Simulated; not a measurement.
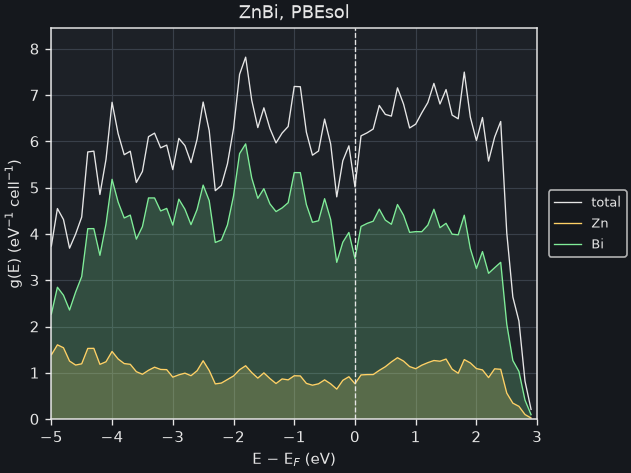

Density of states. Energies are counted from the Fermi level. The partial curves are projected on Löwdin-orthogonalised atomic shells.

Structure: ZnBi (amorphous cell), 14 atoms in the cell; a = 6.62 Å, b = 6.22 Å, c = 8.14 Å, α = 83.85°, β = 90.13°, γ = 89.36°.

Method: DFT PBEsol, scalar-relativistic, plane waves, PAW, no spin polarisation, 4×4×4 k mesh.

Q: Metal or insulator, and how many states lie at the Fermi level?

A: It is a metal. The density of states at the Fermi level is about 5.8 per eV and cell (mean within 0.25 eV), or 0.41 per atom.

Q: Which states dominate at the Fermi level?

A: By projected weight, the states within 0.3 eV of the Fermi level are Bi (80 %) and Zn (20 %); the projections cover about 85 % of the total there.

The atoms aren't at rest in this cell (largest force 0.5 eV/Å), so the relaxed material can differ. The k mesh is coarse for this system. Spin-orbit coupling is left out, which matters for Bi.

Cost: the PBEsol single point behind this (14 atoms in its input) took 3.7 min of wall time on 2 threads of Arm Neoverse N1, with a peak memory of 1.3 GiB. The host was shared, so the time is rough. The program was a development build.
